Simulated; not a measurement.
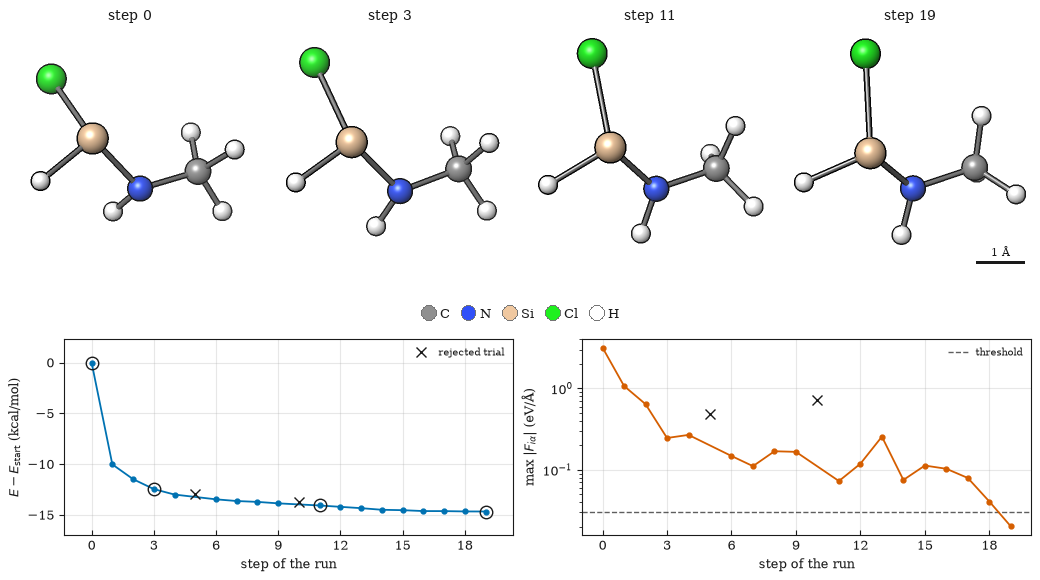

Frames of a relaxation of CH5ClNSi (multiplicity 2) (coarse preliminary run), marked on the history of the run. The picture is a ball-and-stick view, seen from a free direction.

The start comes from a force field.

These are results of UKS PBE-D4/def2-SVP, not measurements. Settings: force threshold 0.03 eV/Å; at most 200 steps.

Describe the path.

Answer. The atom that moves furthest after the best rigid fit is the Cl atom (1.30 Å). By element the largest moves are Cl 1.30 Å, H 1.17 Å, Si 0.33 Å, N 0.30 Å, C 0.18 Å. Some distances before and after: Cl–Si 1.952 → 2.111 Å, C–N 1.410 → 1.452 Å, C–H 1.150 → 1.109 Å, N–Si 1.714 → 1.746 Å. Among the angles between lasting bonds that change: C–N–H 106.7° → 114.4°, Si–N–H 109.5° → 116.3°, N–C–H 112.6° → 109.3°. Over 17 accepted moves (19 points after the start) the energy falls by 14.7 kcal/mol. Largest force component: 3.2 eV/Å at the start, 0.02 eV/Å at the end. The line search rejected the trial steps at points 5, 10 of the run, counted from 0. From step 0 to 3: the Cl atom moves most (0.39 Å), energy −12.5 kcal/mol. From step 3 to 11: the Cl atom moves most (0.60 Å), energy −1.61 kcal/mol. From step 11 to 19: an H atom moves most (0.49 Å), energy −0.59 kcal/mol.

The run behind this (9 atoms in its input) took 26 s (wall time) on 4 threads of Arm Neoverse V2. Launch command: `dft run in.yaml --threads 4 --pin off --events-out ev --progress --plain --max-ram 10444MiB`. The host was shared, and the program was a development build.
